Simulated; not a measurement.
## Run report: SiN2H8O, geometry relaxation (part 1 of 2)

- system: SiN2H8O
- method: RKS B3LYP/6-31G*

The input holds or restrains some coordinates. It belongs to a series of runs on one base structure; here: pulled along the bonds that form and break, towards end B.

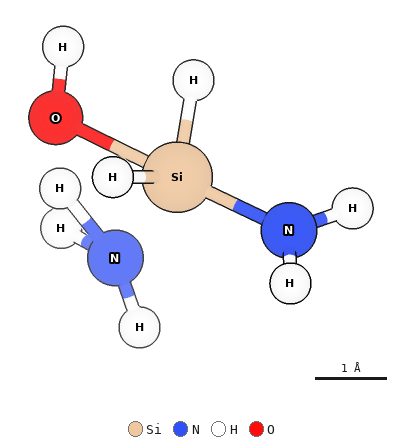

Figure 1. The structure as given in the input (ball-and-stick view, seen at a tilt).

## Results in brief

- outcome: converged under the restraints of the input
- total energy: −13036.4871 eV
- mean-field energy: −13036.4871 eV
- largest force (length of the vector) at the end, held atoms and coordinates included: 0.752 eV/Å
- hardware: 1 thread of Intel Xeon (Granite Rapids), 32 GiB of memory available, shared host
- wall time: 38 s
- peak memory: 0.18 GiB

## Input file
```yaml
crystal:
  periodic: [false, false, false]
  atoms:
    - { symbol: Si, position_ang: [0.0, 0.0, 0.0] }
    - { symbol: "N", position_ang: [0.0, 0.0, 2.17] }
    - { symbol: H, position_ang: [-0.877, -0.2713, 2.7] }
    - { symbol: H, position_ang: [0.877, 0.2713, 2.7] }
    - { symbol: "N", position_ang: [1.7163, 0.0, -0.6061] }
    - { symbol: H, position_ang: [2.2145, -0.918, -0.7868] }
    - { symbol: H, position_ang: [2.2175, 0.918, -0.7783] }
    - { symbol: H, position_ang: [-0.6877, 1.1914, -0.4862] }
    - { symbol: H, position_ang: [-0.6877, -1.1914, -0.4862] }
    - { symbol: O, position_ang: [-1.879, 0.006, 0.6243] }
    - { symbol: H, position_ang: [-2.4259, -0.6226, 0.0535] }
    - { symbol: H, position_ang: [-1.2197, 0.0039, 1.7475] }
basis:
  gaussian: { orbitals: "6-31G*" }
hamiltonian:
  xc: b3lyp
relax:
  f_tol: 0.15
  max_steps: 25
  restrain:
    - { distance: [0, 9], at: 1.68, k: 30.0 }
    - { distance: [11, 1], at: 1.06, k: 30.0 }
    - { distance: [0, 1], at: 3.02, k: 30.0 }
    - { distance: [11, 9], at: 2.21, k: 30.0 }
```

Command:
```bash
dft run input.yaml --threads 1 --pin off --max-ram 2048MiB --backend cpu --events-out ev --progress --plain --runs-dir out
```

## What the program printed
```
The last accepted step is kept in [file] (removed where the run ends without a failure and the disk answers)
Engine: dft, x86_64-unknown-linux-gnu
Functional definition: B3LYP
  parameter a0 = 0.2
  parameter ax = 0.72
  parameter ac = 0.81
  exchange = (1 - a0 - ax)*slater_x + ax*b88_x + a0*exact_x
  correlation = (1 - ac)*vwn_rpa_c + ac*lyp_c
904 factors; integrals over basis functions are off by at most 5.8e-4 eV
mean field evaluation 1: about -13018.3375 eV, gradient 8.2e1 eV
mean field evaluation 2: about -12998.7974 eV, gradient 1.2e2 eV
mean field evaluation 4: about -13030.8384 eV, gradient 7.6e0 eV
mean field evaluation 8: about -13030.9755 eV, gradient 1.1e-1 eV
mean field -13030.97556185 eV, -478.8795191855 hartree, gradient 3.9e-5 eV, S^2 0.000000; 0 other end points of the search recorded, 0 dependent functions left out
the calculation of the forces begins
reference -13030.97578875 eV, -478.8795275239 hartree; 22, 22 occupied and 58, 58 virtual orbitals, 904 factors
relax step   1: F+E_penalty+E_count = -13030.97556185 eV  Δ(F+E_penalty+E_count) = +0.000e0 eV  max|allowed force component| = 3.772e0 eV/Å  E_restraint = 25.34258543 eV  max|allowed force component, restraints' pulls added| = 2.458e1 eV/Å  Δτ_max = 0.0000 Å  (25 SCF iters, accepted)
  distance Si 0 - O 9 = 1.9800 Å
  distance H 11 - N 1 = 1.2908 Å
  distance Si 0 - N 1 = 2.1700 Å
  distance H 11 - O 9 = 1.3024 Å
these checks for a lower state are left out or cut short: starts, cluster_reference, orbital_swaps, neighbouring_geometries, increment
904 factors; integrals over basis functions are off by at most 5.1e-4 eV
mean field evaluation 16: about -13029.3265 eV, gradient 1.4e1 eV
mean field -13030.32757175 eV, -478.8557059887 hartree, gradient 8.6e-5 eV, S^2 0.000000; 0 other end points of the search recorded, 0 dependent functions left out
[... from here on the field's lines of each further geometry are left out, up to the last ...]
relax step   2: F+E_penalty+E_count = -13030.32757175 eV  Δ(F+E_penalty+E_count) = +6.480e-1 eV  max|allowed force component| = 4.190e0 eV/Å  E_restraint = 10.58619455 eV  max|allowed force component, restraints' pulls added| = 1.614e1 eV/Å  Δτ_max = 0.1949 Å  (30 SCF iters, accepted)
relax step   3: F+E_penalty+E_count = -13030.91568139 eV  Δ(F+E_penalty+E_count) = -5.881e-1 eV  max|allowed force component| = 5.213e0 eV/Å  E_restraint = 2.49520221 eV  max|allowed force component, restraints' pulls added| = 7.641e0 eV/Å  Δτ_max = 0.1946 Å  (31 SCF iters, accepted)
relax step   4: F+E_penalty+E_count = -13032.86216110 eV  Δ(F+E_penalty+E_count) = -1.946e0 eV  max|allowed force component| = 4.163e0 eV/Å  E_restraint = 0.19401250 eV  max|allowed force component, restraints' pulls added| = 3.271e0 eV/Å  Δτ_max = 0.1951 Å  (29 SCF iters, accepted)
relax step   5: F+E_penalty+E_count = -13033.61326756 eV  Δ(F+E_penalty+E_count) = -7.511e-1 eV  max|allowed force component| = 1.014e1 eV/Å  E_restraint = 0.05010805 eV  max|allowed force component, restraints' pulls added| = 1.152e1 eV/Å  Δτ_max = 0.1948 Å  (28 SCF iters, accepted)
relax step   6: F+E_penalty+E_count = -13034.98141324 eV  Δ(F+E_penalty+E_count) = -1.368e0 eV  max|allowed force component| = 1.969e0 eV/Å  E_restraint = 0.07914107 eV  max|allowed force component, restraints' pulls added| = 3.487e0 eV/Å  Δτ_max = 0.1948 Å  (28 SCF iters, accepted)
relax step   7: F+E_penalty+E_count = -13035.39686116 eV  Δ(F+E_penalty+E_count) = -4.154e-1 eV  max|allowed force component| = 1.552e0 eV/Å  E_restraint = 0.03120788 eV  max|allowed force component, restraints' pulls added| = 2.312e0 eV/Å  Δτ_max = 0.2000 Å  (28 SCF iters, accepted)
relax step   8: F+E_penalty+E_count = -13035.76583123 eV  Δ(F+E_penalty+E_count) = -3.690e-1 eV  max|allowed force component| = 9.270e-1 eV/Å  E_restraint = 0.01852643 eV  max|allowed force component, restraints' pulls added| = 5.711e-1 eV/Å  Δτ_max = 0.1923 Å  (27 SCF iters, accepted)
relax step   9: F+E_penalty+E_count = -13035.98806058 eV  Δ(F+E_penalty+E_count) = -2.222e-1 eV  max|allowed force component| = 1.010e0 eV/Å  E_restraint = 0.01011780 eV  max|allowed force component, restraints' pulls added| = 6.551e-1 eV/Å  Δτ_max = 0.1949 Å  (26 SCF iters, accepted)
relax step  10: F+E_penalty+E_count = -13036.11323153 eV  Δ(F+E_penalty+E_count) = -1.252e-1 eV  max|allowed force component| = 1.045e0 eV/Å  E_restraint = 0.01280071 eV  max|allowed force component, restraints' pulls added| = 4.178e-1 eV/Å  Δτ_max = 0.1991 Å  (26 SCF iters, accepted)
relax step  11: F+E_penalty+E_count = -13036.22667093 eV  Δ(F+E_penalty+E_count) = -1.134e-1 eV  max|allowed force component| = 1.071e0 eV/Å  E_restraint = 0.01634805 eV  max|allowed force component, restraints' pulls added| = 8.714e-1 eV/Å  Δτ_max = 0.1931 Å  (26 SCF iters, accepted)
relax step  12: F+E_penalty+E_count = -13036.31893119 eV  Δ(F+E_penalty+E_count) = -9.226e-2 eV  max|allowed force component| = 9.635e-1 eV/Å  E_restraint = 0.01874125 eV  max|allowed force component, restraints' pulls added| = 5.659e-1 eV/Å  Δτ_max = 0.1950 Å  (26 SCF iters, accepted)
relax step  13: F+E_penalty+E_count = -13036.40464248 eV  Δ(F+E_penalty+E_count) = -8.571e-2 eV  max|allowed force component| = 8.095e-1 eV/Å  E_restraint = 0.01676000 eV  max|allowed force component, restraints' pulls added| = 3.061e-1 eV/Å  Δτ_max = 0.1999 Å  (27 SCF iters, accepted)
relax step  14: F+E_penalty+E_count = -13036.46759999 eV  Δ(F+E_penalty+E_count) = -6.296e-2 eV  max|allowed force component| = 6.671e-1 eV/Å  E_restraint = 0.01298020 eV  max|allowed force component, restraints' pulls added| = 1.112e-1 eV/Å  Δτ_max = 0.2000 Å  (27 SCF iters, accepted)
relax step  15: F+E_penalty+E_count = -13036.47405441 eV  Δ(F+E_penalty+E_count) = -6.454e-3 eV  max|allowed force component| = 7.871e-1 eV/Å  E_restraint = 0.01266463 eV  max|allowed force component, restraints' pulls added| = 6.275e-1 eV/Å  Δτ_max = 0.1949 Å  (27 SCF iters, accepted)
relax step  16: F+E_penalty+E_count = -13036.45372677 eV  Δ(F+E_penalty+E_count) = +2.033e-2 eV  max|allowed force component| = 7.247e-1 eV/Å  E_restraint = 0.01031114 eV  max|allowed force component, restraints' pulls added| = 7.247e-1 eV/Å  Δτ_max = 0.2000 Å  (27 SCF iters, rejected (line search))
the calculation of the forces begins
reference -13036.48712962 eV, -479.0820655653 hartree; 22, 22 occupied and 58, 58 virtual orbitals, 904 factors
relax step  17: F+E_penalty+E_count = -13036.48689995 eV  Δ(F+E_penalty+E_count) = -1.285e-2 eV  max|allowed force component| = 6.336e-1 eV/Å  E_restraint = 0.00982047 eV  max|allowed force component, restraints' pulls added| = 1.347e-1 eV/Å  Δτ_max = 0.0993 Å  (28 SCF iters, accepted)
  distance Si 0 - O 9 = 1.6803 Å
  distance H 11 - N 1 = 1.0364 Å
  distance Si 0 - N 1 = 3.0297 Å
  distance H 11 - O 9 = 2.2122 Å
904 factors; integrals over basis functions are off by at most 6.9e-4 eV
mean field evaluation 128: about -13023.3581 eV, gradient 8.5e1 eV
```

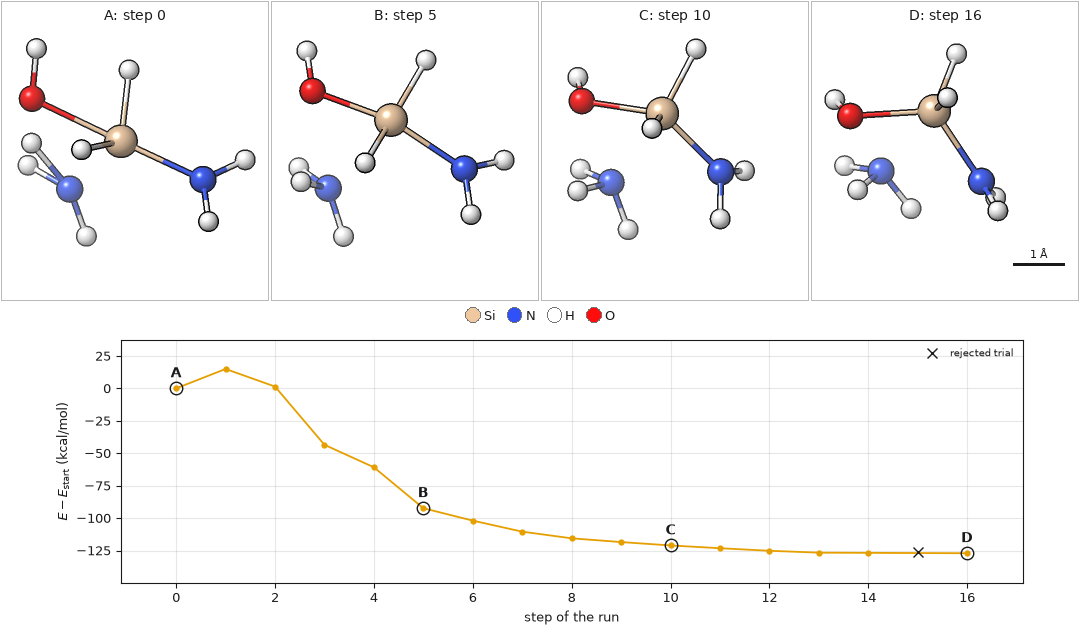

Figure 2. Frames of the restrained relaxation (ball-and-stick view, seen at an oblique angle) above the curves, on which the letters mark them (the first geometry is step 0 here and step 1 in the log).

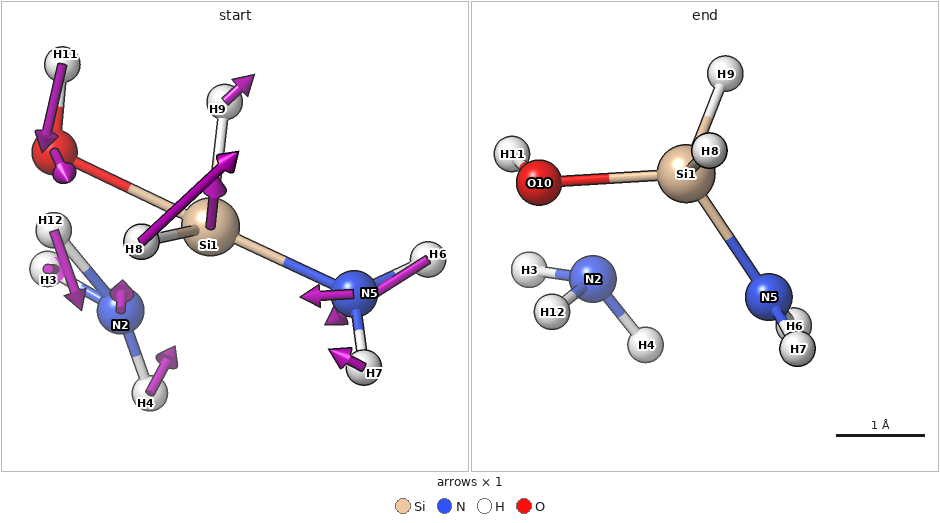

Figure 3. Before (left) and after (right) the restrained relaxation, at one scale (ball-and-stick view, seen at an oblique angle). The pink arrows give the displacements, at true length. The largest move after the best rigid fit is that of H8, 1.70 Å. Largest moves by element: H 1.70 Å, Si 0.81 Å, O 0.77 Å, N 0.63 Å. Among the contacts that change: Si1–O10 1.980 → 1.680 Å, N2–H12 1.291 → 1.036 Å, Si1–N5 1.820 → 1.720 Å, N5–H6 1.060 → 1.009 Å. Among the angles that change: N5–Si1–O10 178.9° → 119.2°, H4–N2–H12 160.8° → 105.7°, H3–N2–H12 51.9° → 106.7°. The energy falls by 127.1 kcal/mol in 16 geometry steps. The largest force component goes from 3.8 to 0.63 eV/Å. The line search rejected the trial step at point 15 (counted from 0) and went back. (Atoms are counted from 1 in the order of the input.)

```
mean field -13036.48689995 eV, -479.0820571248 hartree, gradient 1.3e-5 eV, S^2 0.000000; 1 other end points of the search recorded, 0 dependent functions left out
the calculation of the forces begins
reference -13036.48712962 eV, -479.0820655653 hartree; 22, 22 occupied and 58, 58 virtual orbitals, 904 factors
Total energy: -13036.48712962 eV, -479.0820655653 hartree
Atom 0 at    -0.369722    -0.006759    -0.713875 Å, force    -0.063508     0.023608    -0.422684 eV/Å
Atom 1 at    -0.160783    -0.604694     2.248841 Å, force    -0.155967     0.575388     0.176753 eV/Å
Atom 2 at    -0.703027    -0.902324     3.062196 Å, force    -0.007314     0.002705    -0.020311 eV/Å
Atom 3 at     0.804613    -0.560598     2.573089 Å, force     0.033405    -0.011895     0.011287 eV/Å
Atom 4 at     1.246259     0.361787    -0.253682 Å, force     0.016344     0.033816     0.030030 eV/Å
Atom 5 at     1.791339    -0.147273     0.425940 Å, force    -0.026810    -0.019861    -0.003463 eV/Å
Atom 6 at     1.743920     1.138721    -0.665667 Å, force    -0.003497    -0.016489     0.011137 eV/Å
Atom 7 at    -0.512574     0.705732    -2.008469 Å, force    -0.008773     0.030901    -0.012996 eV/Å
Atom 8 at    -0.556679    -1.471107    -0.887023 Å, force     0.022090     0.028275     0.065142 eV/Å
Atom 9 at    -1.641292     0.591655     0.207172 Å, force    -0.045783    -0.021441    -0.125246 eV/Å
Atom 10 at    -1.958380    -0.092345     0.814141 Å, force    -0.032534     0.008614    -0.008930 eV/Å
Atom 11 at    -0.435373     0.374504     2.049036 Å, force     0.272346    -0.633621     0.299280 eV/Å
Dipole moment:     0.350223    -0.050665     0.630296 e Å
```

## Trajectory as extended XYZ (Å, eV, eV/Å), 17 frames, from step=1 to step=17
```
12
Properties=species:S:1:pos:R:3:forces:R:3 step=1 energy=-13030.97556
Si    0.0000    0.0000    0.0000    0.4059  -0.0681   0.7386
N     0.0000    0.0000    2.1700    0.7582  -0.4725  -1.9903
H    -0.8770   -0.2713    2.7000    2.2979  -0.9082   1.9602
H     0.8770    0.2713    2.7000   -2.1926  -0.0647  -0.3151
N     1.7163    0.0000   -0.6061   -0.8290  -0.0149   0.4287
H     2.2145   -0.9180   -0.7868   -0.4932   1.9646   0.3482
H     2.2175    0.9180   -0.7783   -0.5342  -1.9676   0.2742
H    -0.6877    1.1914   -0.4862    1.4468   1.1144  -0.5634
H    -0.6877   -1.1914   -0.4862    1.4757  -1.2297  -0.8044
O    -1.8790    0.0060    0.6243   -1.3122  -0.0970   1.7418
H    -2.4259   -0.6226    0.0535    0.9196   0.5924   1.9530
H    -1.2197    0.0039    1.7475   -1.9429   1.1515  -3.7715
12
Properties=species:S:1:pos:R:3:forces:R:3 step=2 energy=-13030.32757
Si   -0.0758   -0.0012   -0.1795    0.4636  -0.2420   1.0849
N    -0.0113   -0.0110    2.3133   -1.8483  -1.3712  -3.5395
H    -0.8589   -0.3029    2.7892    1.4355  -1.9942   4.1902
H     0.8648    0.2819    2.7370   -1.2363   0.7538   0.5697
N     1.6953   -0.0006   -0.6041   -1.3981  -0.0354   0.2317
H     2.2067   -0.8933   -0.7800   -0.3931   1.3279   0.3128
H     2.2087    0.8927   -0.7728   -0.4381  -1.3365   0.2602
H    -0.6736    1.2385   -0.5182    1.2446   1.8783  -0.9022
H    -0.6736   -1.2402   -0.5226    1.1910  -1.8849  -1.2355
O    -1.8805    0.0329    0.4614   -0.5324   0.2935   2.0019
H    -2.4408   -0.6455    0.0493    0.1815  -0.2339   0.5636
H    -1.1128    0.0360    1.8788    1.3300   2.8447  -3.5378
```
